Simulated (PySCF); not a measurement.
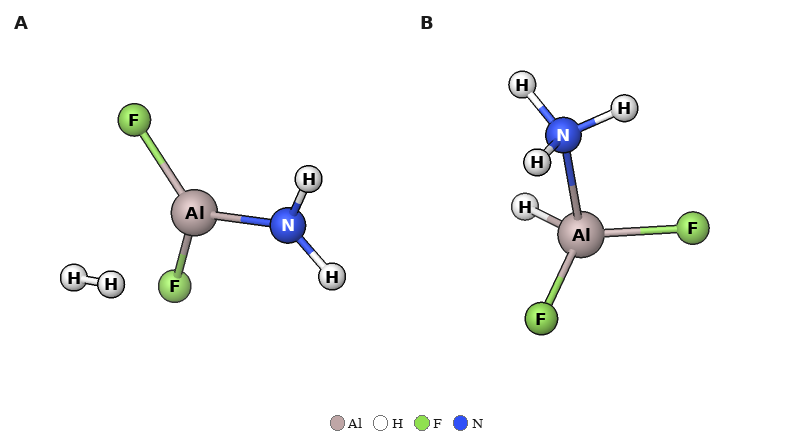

2 stationary structures of one formula. Geometries: PBE0-D4/def2-TZVP. Electronic energies: CCSD(T)/CBS (MP2 limit from def2-TZVPP and def2-QZVPP plus CCSD(T) − MP2) (PySCF 2.14.0), without zero-point energy. Each is one conformer, not always the lowest.

Which structure is the most stable?

Answer. B is lowest; A lies 15.7 kcal/mol above it (Cs).

Give E(B) − E(A) in kcal/mol at these levels too: BHLYP-D4/def2-TZVPP; PBE0-D4/def2-TZVPP; PBE0-D4/def2-TZVP; PBE-D4/def2-SVP; B3LYP-D4/def2-TZVPP; SPW92 (LDA)/def2-TZVPP; r2SCAN-D4/def2-TZVPP; RHF-CCSD(T) (frozen core)/def2-TZVPP.

| level | E(B) − E(A) (kcal/mol) |
| --- | --- |
| BHLYP-D4/def2-TZVPP | −17.6 |
| PBE0-D4/def2-TZVPP | −17.3 |
| PBE0-D4/def2-TZVP | −17.2 |
| PBE-D4/def2-SVP | −20.1 |
| B3LYP-D4/def2-TZVPP | −15.7 |
| SPW92 (LDA)/def2-TZVPP | −18.0 |
| r2SCAN-D4/def2-TZVPP | −15.7 |
| RHF-CCSD(T) (frozen core)/def2-TZVPP | −16.4 |

Timing: 16 of the runs behind this (PySCF; inputs of 8 atoms) took 3.5 s to 5.8 min of wall time each (median 9.4 s), on 4 threads of Arm Neoverse V2. The hosts were shared with other jobs, which can slow a run.
